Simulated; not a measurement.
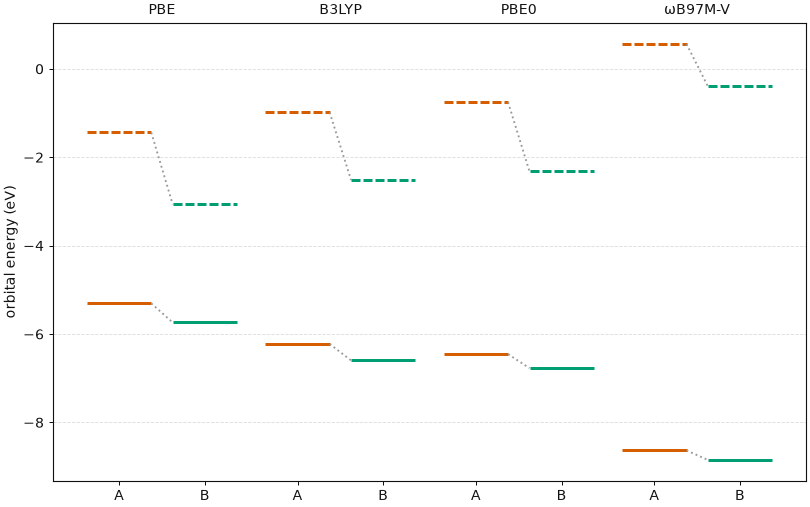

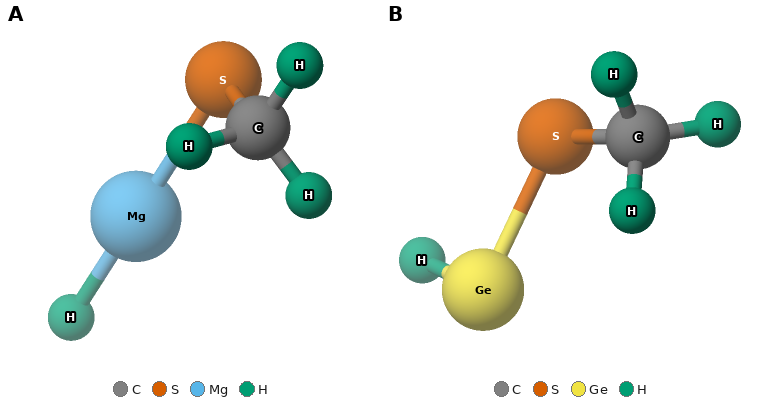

One change: A, CH₄MgS (SMILES C[S][MgH]), becomes B, CH₄GeS (SMILES C[S][GeH]). MgH on S is replaced by GeH. HOMO (solid) and LUMO (dashed) computed in def2-TZVPP at PBE0-D4/def2-TZVP geometries, both minima by their frequencies, gas phase. Empty levels above zero depend strongly on the basis.

What does the change do to HOMO and LUMO?

PBE: the HOMO falls by 0.43 eV, the LUMO falls by 1.63 eV, and the separation goes from 3.87 to 2.67 eV. B3LYP: the HOMO falls by 0.37 eV, the LUMO falls by 1.53 eV, and the separation goes from 5.24 to 4.08 eV. PBE0: the HOMO falls by 0.32 eV, the LUMO falls by 1.57 eV, and the separation goes from 5.70 to 4.45 eV. ωB97M-V: the HOMO falls by 0.22 eV, the LUMO falls by 0.96 eV, and the separation goes from 9.20 to 8.45 eV.

Do the functionals agree on the effect?

They agree on the direction for both levels; the HOMO shift lies between −0.43 and −0.22 eV and the LUMO shift between −1.63 and −0.96 eV, while the separations themselves differ by up to 5.8 eV between functionals.
